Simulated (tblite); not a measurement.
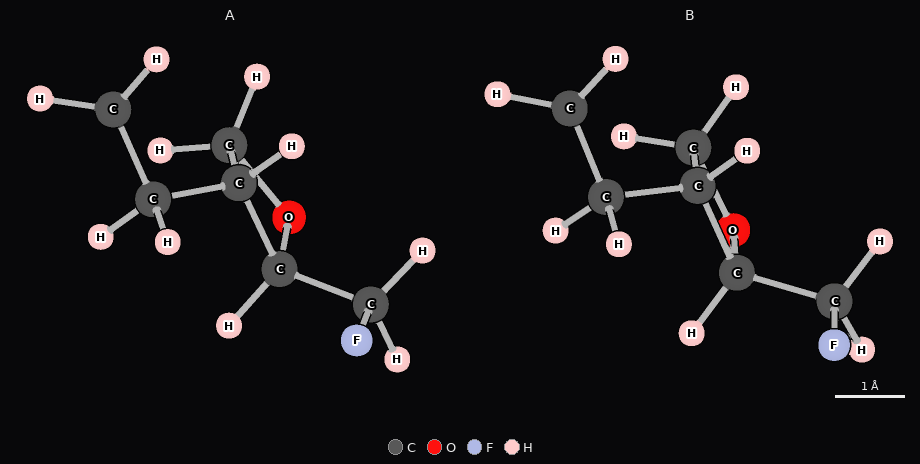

Two geometries of C6H10FO (multiplicity 2), drawn at one scale. One is the start of a relaxation, the other its converged end. Style: ball-and-stick. Shown from a free direction.

The calculation used GFN2-xTB geometry optimisation, gas phase (tblite). 

Which of the two is the end point?

Structure B is the relaxed one. The largest move after the best rigid fit is that of an H atom, 0.32 Å. Largest moves by element: H 0.32 Å, O 0.29 Å, F 0.27 Å, C 0.12 Å. Near-neighbour distances that change, for instance: C–C 1.498 → 1.528 Å, C–O 1.458 → 1.429 Å, C–C 1.496 → 1.472 Å, C–C 1.553 → 1.538 Å. Among the angles between lasting bonds that change: C–C–H 110.8° → 106.5°, C–C–H 112.0° → 109.2°, C–C–H 112.8° → 110.0°. Over 56 geometry steps the energy falls by 12.8 kJ/mol.

The GFN2-xTB geometry optimisation behind this (18 atoms in its input) took 0.54 s of wall time on one thread of Arm Neoverse N1, with a peak memory of 0.18 GiB. The host was shared with other jobs, which can slow a run.
